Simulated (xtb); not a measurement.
Run report: SnH$_{2}$OF$_{2}$ (charge −1), molecular dynamics

- system: SnH$_{2}$OF$_{2}$, charge −1, multiplicity 2
- method: GFN-FF, ALPB solvent dmf (xtb 6.7.1)

The geometry comes from this level: RDKit embedding + UFF.

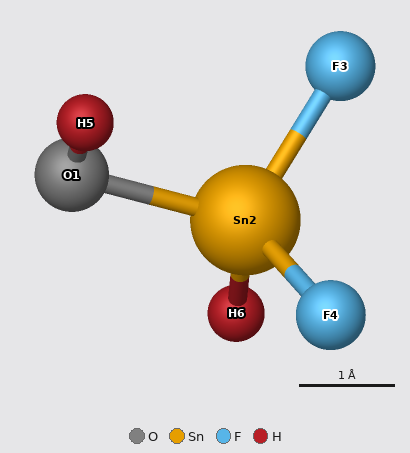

The starting structure (ball-and-stick view, seen at a tilt; atoms are numbered from 1 in the order of the input). Sticks mark near contacts. Bond lengths as drawn: F–Sn 1.94 Å, H–O 0.99 Å, H–Sn 1.75 Å and O–Sn 1.98 Å.

The input
```python
import subprocess
from rdkit import Chem
from rdkit.Chem import AllChem

m = Chem.AddHs(Chem.MolFromSmiles("[OH][SnH]([F])[F]"))
AllChem.EmbedMolecule(m, randomSeed=420)
AllChem.UFFOptimizeMolecule(m)
Chem.MolToXYZFile(m, "embedded.xyz")
run = subprocess.run(["xtb", "embedded.xyz", "--md", "-c", "-1", "-u", "1", "--input", "xcontrol", "--alpb", "dmf", "--gff"], capture_output=True, text=True)
print(run.stdout)
```

File xcontrol
```
$md
   temp=300
   time=0.2
   step=1
   dump=20
   hmass=1
   shake=0
$gbsa
   gbsagrid=tight
$end
```

File embedded.xyz
```
6

O      1.509003    0.045239    0.540923
Sn    -0.420592   -0.026806    0.098159
F     -0.928145    1.592447   -0.847938
F     -0.768641   -1.571020   -1.028321
H      1.961803    0.118129   -0.336690
H     -1.353429   -0.157988    1.573867
```

Run on 1 thread of Intel Xeon @ 2.50GHz (Skylake/Cascade Lake), 16 GiB of memory available, shared host.

Launch command:
```bash
python run_xtb.py
```

What the program printed
```
* xtb version 6.7.1
   ID    Z sym.   atoms
    1    8 O      1
    2   50 Sn     2
    3    9 F      3, 4
    4    1 H      5, 6

           -------------------------------------------------
          |                Calculation Setup                |
           -------------------------------------------------

          program call               : xtb embedded.xyz --md -c -1 -u 1 --input xcontrol --alpb dmf --gff
          coordinate file            : embedded.xyz
          omp threads                :                     1

          ==================== Thresholds ====================
          CN  :   150.00000
          rep :   500.00000
          disp:  2500.00000
          HB1 :   250.00000
          HB2 :   450.00000

          Pauling EN used:
          Z : 1  EN :  2.20
          Z : 8  EN :  3.44
          Z : 9  EN :  3.98
          Z :50  EN :  1.96
          electric field strengths (au): 0.000

           -------------------------------------------------
          |           Force Field Initialization            |
           -------------------------------------------------

          distances ...
          ----------------------------------------
          generating topology and atomic info file ...
          pair mat ...
          computing topology distances matrix with Floyd-Warshall algo ...
          making topology EEQ charges ...
          #fragments for EEQ constrain: 1
          ----------------------------------------
          generating topology and atomic info file ...
          pair mat ...
          computing topology distances matrix with Floyd-Warshall algo ...
          making topology EEQ charges ...
          #fragments for EEQ constrain: 1
          rings ...
          # BATM   6
          # H in HB   2

  atom   neighbors  erfCN metchar sp-hybrid imet pi  qest     coordinates
    1  O       2    1.91   0.00         3    0    0  -0.511    2.851602    0.085489    1.022196
    2  Sn      4    3.49   0.04         3    0    0   0.457   -0.794804   -0.050656    0.185494
    3  F       1    0.97   0.00         0    0    0  -0.505   -1.753940    3.009289   -1.602371
    4  F       1    0.97   0.00         0    0    0  -0.505   -1.452521   -2.968798   -1.943245
    5  H       1    1.02   0.02         0    0    0   0.152    3.707270    0.223231   -0.636252
    6  H       1    0.94   0.01         0    0    0  -0.088   -2.557610   -0.298554    2.974178

          #atoms :   6
          #bonds :   5
          #angl  :   7
          #tors  :   3
          #nmol  :   1
          #optfrag :   1
           -------------------------------------------------
          |                   G F N - F F                   |
          |          A general generic force-field          |
          |                  Version 1.0.3                  |
           -------------------------------------------------
      * Solvation model:               ALPB
        Solvent                        dmf
        Parameter file                 internal GFN-FF/ALPB
        Dielectric constant                3.7000E+01
        Reference state                gsolv [1 M gas/solution]
        Free energy shift                  5.2364E-03 Eh       3.2859E+00 kcal/mol
        Temperature                        3.0000E+02 K
        Density                            9.5000E-01 kg/L
        Solvent mass                       7.3100E+01 g/mol
        Interaction kernel             P16
        Born radius scaling (c1)           2.0907E+00
        Born radii integrator          GBOBC
        Born offset                        0.0000E+00 a0       0.0000E+00 AA
        H-bond correction              true
        Ion screening                  false
        Surface tension                    1.0000E-05 Eh       1.5569E+01 dyn/cm
        Grid points                               974 per atom
          Number of HB bonds (bound hydrogen)     24
          Number of HB bonds (unbound hydrogen)   12
          Number of XB bonds                      0

 E+G (total)                   0 d,  0 h,  0 min,  0.001 sec
 distance/D3 list               ...        0 min,  0.000 sec (  0.645%)
 non bonded repulsion           ...        0 min,  0.000 sec (  3.122%)
 dCN                            ...        0 min,  0.000 sec (  2.523%)
 EEQ energy and q               ...        0 min,  0.000 sec (  4.429%)
 D3                             ...        0 min,  0.000 sec (  3.038%)
 EEQ gradient                   ...        0 min,  0.000 sec (  6.848%)
 bonds                          ...        0 min,  0.000 sec (  2.838%)
 bend and torsion               ...        0 min,  0.000 sec (  3.262%)
 bonded ATM                     ...        0 min,  0.000 sec (  1.110%)
 HB/XB (incl list setup)        ...        0 min,  0.000 sec (  7.400%)
 GBSA                           ...        0 min,  0.000 sec ( 67.156%)

         :::::::::::::::::::::::::::::::::::::::::::::::::::::
         ::                     SUMMARY                     ::
         :::::::::::::::::::::::::::::::::::::::::::::::::::::
         :: total energy              -1.707386900471 Eh    ::
         :: total w/o Gsolv           -1.619807754650 Eh    ::
         :: total w/o Gsasa/hb        -1.702706256022 Eh    ::
         :: gradient norm              0.025036849225 Eh/a0 ::
         ::.................................................::
         :: bond energy               -0.379966157994 Eh    ::
         :: angle energy               0.001658016854 Eh    ::
         :: torsion energy             0.000000000086 Eh    ::
         :: repulsion energy           0.032917459581 Eh    ::
         :: electrostat energy        -1.272554999585 Eh    ::
         :: dispersion energy         -0.001773620431 Eh    ::
         :: HB energy                 -0.000000003546 Eh    ::
         :: XB energy                  0.000000000000 Eh    ::
         :: bonded atm energy         -0.000088449615 Eh    ::
         :: external energy            0.000000000000 Eh    ::
         :: -> Gsolv                  -0.087579145821 Eh    ::
         ::    -> Gborn               -0.082898501372 Eh    ::
         ::    -> Gsasa               -0.008391879646 Eh    ::
         ::    -> Ghb                 -0.001525183143 Eh    ::
         ::    -> Gshift               0.005236418341 Eh    ::
         :: add. restraining           0.000000000000 Eh    ::
         :: total charge              -1.000000000000 e     ::
         :::::::::::::::::::::::::::::::::::::::::::::::::::::

           -------------------------------------------------
          |                Property Printout                |
           -------------------------------------------------

molecular dipole:
                 x           y           z       tot (Debye)
 q only:        0.544      -0.011       0.672       2.199

           -------------------------------------------------
          | TOTAL ENERGY               -1.707386900471 Eh   |
          | GRADIENT NORM               0.025036849225 Eh/α |
           -------------------------------------------------
           -------------------------------------------------
          |               Molecular Dynamics                |
           -------------------------------------------------
 trajectories on xtb.trj or xtb.trj.<n>

 MD time /ps        :    0.20
 dt /fs             :    1.00
 SCC accuracy       :    2.00
 temperature /K     :  300.00
 max steps          :   200
 block length (av.) :  5000
 dumpstep(trj) /fs  :   20.00    20
 dumpstep(coords)/fs: 1000.00  1000
 H atoms mass (amu) :     1
 # deg. of freedom  :    18
 SHAKE off
 Berendsen THERMOSTAT on
         time (ps)    <Epot>      Ekin   <T>   T     Etot
      0    0.00      0.00000   0.0171    0.    0.    -1.69029
 average properties
 Epot               :  -1.6928752074286486
 Epot (accurate SCC):  -1.7015955665454254
 Ekin               :   9.7231292224161537E-003
 Etot               :  -1.6831520782062326
 T                  :   341.14714059411227
 normal exit of md()
########################################################################
[WARNING] Runtime exception occurred
-1- gfnff_setup: Could not read topology file.
########################################################################

------------------------------------------------------------------------
------------------------------------------------------------------------
 total:
 *  cpu-time:     0 d,  0 h,  0 min,  0.081 sec
 * ratio c/w:     0.999 speedup
 SCF:
 *  cpu-time:     0 d,  0 h,  0 min,  0.001 sec
 * ratio c/w:     1.001 speedup
 MD:
 *  cpu-time:     0 d,  0 h,  0 min,  0.076 sec
 * ratio c/w:     1.000 speedup
```

Trajectory as extended XYZ (Å, eV, eV/Å), 10 frames, from step=0 to step=9
```
6
Properties=species:S:1:pos:R:3 step=0 time_fs=0.0 energy=-46.46036
O     1.5090    0.0452    0.5409
Sn   -0.4206   -0.0268    0.0982
F    -0.9281    1.5924   -0.8479
F    -0.7686   -1.5710   -1.0283
H     1.9618    0.1181   -0.3367
H    -1.3534   -0.1580    1.5739
6
Properties=species:S:1:pos:R:3 step=1 time_fs=20.0 energy=-46.34360
O     1.5514    0.1333    0.5184
Sn   -0.4352   -0.0510    0.0900
F    -0.8599    1.6187   -0.8229
F    -0.8126   -1.5692   -1.0007
H     2.3754    0.6525    0.1382
H    -1.2195    0.1881    1.5979
6
Properties=species:S:1:pos:R:3 step=2 time_fs=40.0 energy=-46.35311
O     1.4947    0.1779    0.4927
Sn   -0.4243   -0.0491    0.0719
F    -0.7929    1.5635   -0.7529
F    -0.8750   -1.5744   -0.9533
H     1.9891    1.1218    0.5522
H    -1.3054   -0.0642    1.5097
6
Properties=species:S:1:pos:R:3 step=3 time_fs=60.0 energy=-46.32288
O     1.4529    0.2135    0.5027
Sn   -0.4011   -0.0581    0.0638
F    -0.7987    1.6430   -0.7568
F    -0.9499   -1.6155   -0.9208
H     1.4761    1.1686    0.9379
H    -1.3507   -0.3519    1.3929
6
Properties=species:S:1:pos:R:3 step=4 time_fs=80.0 energy=-46.40412
O     1.4948    0.2763    0.5896
Sn   -0.3977   -0.0690    0.0406
F    -0.8428    1.6793   -0.7442
F    -0.9984   -1.6292   -0.8843
H     1.9896    0.7897    1.2833
H    -1.1697   -0.1114    1.4727
6
Properties=species:S:1:pos:R:3 step=5 time_fs=100.0 energy=-46.28383
O     1.5508    0.2517    0.6616
Sn   -0.3914   -0.0498    0.0143
F    -0.8985    1.5865   -0.6906
F    -1.0286   -1.6331   -0.8447
H     1.8711    0.5365    1.4928
H    -1.0608    0.0954    1.4605
6
Properties=species:S:1:pos:R:3 step=6 time_fs=120.0 energy=-46.30146
O     1.4693    0.1380    0.6688
Sn   -0.3538   -0.0353    0.0104
F    -1.0210    1.6084   -0.7149
F    -1.0447   -1.6305   -0.7977
H     1.5063    0.4080    1.5509
H    -1.2350   -0.1402    1.3204
6
Properties=species:S:1:pos:R:3 step=7 time_fs=140.0 energy=-46.32880
O     1.4513   -0.0027    0.7317
Sn   -0.3378   -0.0192    0.0011
F    -1.1361    1.6178   -0.7437
F    -1.0283   -1.6164   -0.7586
H     1.7788    0.4434    1.5183
H    -1.2360   -0.2854    1.2554
6
Properties=species:S:1:pos:R:3 step=8 time_fs=160.0 energy=-46.24076
O     1.5532   -0.1455    0.8266
Sn   -0.3531    0.0133   -0.0154
F    -1.1799    1.5203   -0.7205
F    -0.9940   -1.6274   -0.7575
H     1.9261    0.6369    1.3687
H    -1.0175    0.0135    1.3872
6
Properties=species:S:1:pos:R:3 step=9 time_fs=180.0 energy=-46.17531
O     1.4630   -0.2205    0.8064
Sn   -0.3380    0.0193   -0.0050
F    -1.2495    1.5377   -0.7519
F    -0.9533   -1.6300   -0.7609
H     2.0856    0.5811    1.1201
H    -0.9786    0.2717    1.3799
```

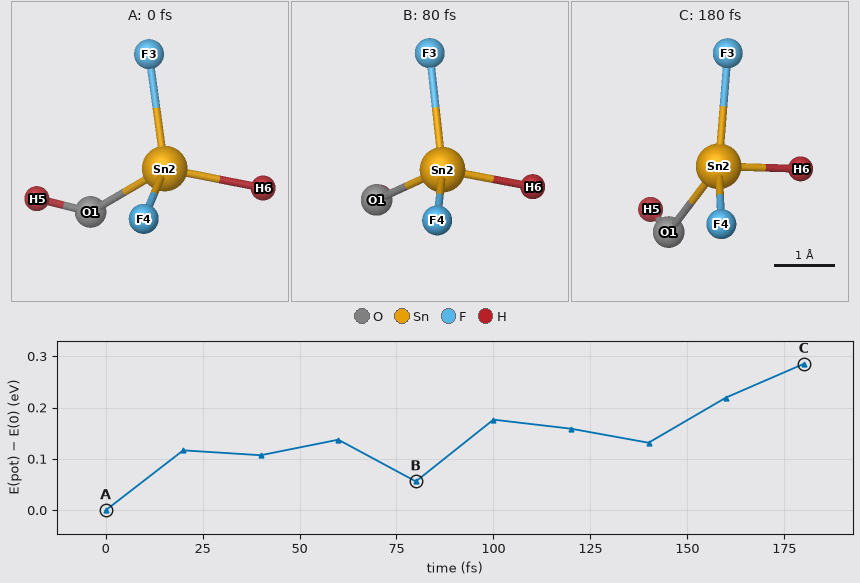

Frames of the molecular dynamics (ball-and-stick, seen at a tilt) above the curves, on which the letters mark them. The trajectory kept here has 10 frames over 180 fs. The potential energy ends 0.285 eV above its first value. After an unweighted best fit of the last frame on the first, the root-mean-square displacement is 0.59 Å.

Summary

```json
{"quantity": "outcome", "value": "finished"}
{"quantity": "trajectory", "value": "10 frames kept, 180 fs"}
{"quantity": "potential energy (first step)", "value": "−1.707387 hartree"}
{"quantity": "dispersion energy (first step)", "value": "−0.001774 hartree"}
{"quantity": "solvation energy (first step)", "value": "−0.087579 hartree"}
{"quantity": "peak memory", "value": "0.078 GiB"}
```

Notes

Settings noted for this run: method = gfn-ff; task = md; x = {"md_temperature": 300, "md_time": 0.2, "time_step": 1, "md_dump": 20, "hydrogen_mass": 1, "shake": 0, "surface_grid": "tight"}; partner = anion; sm = ALPB; solvent = dmf. So short a trajectory is not equilibrated.
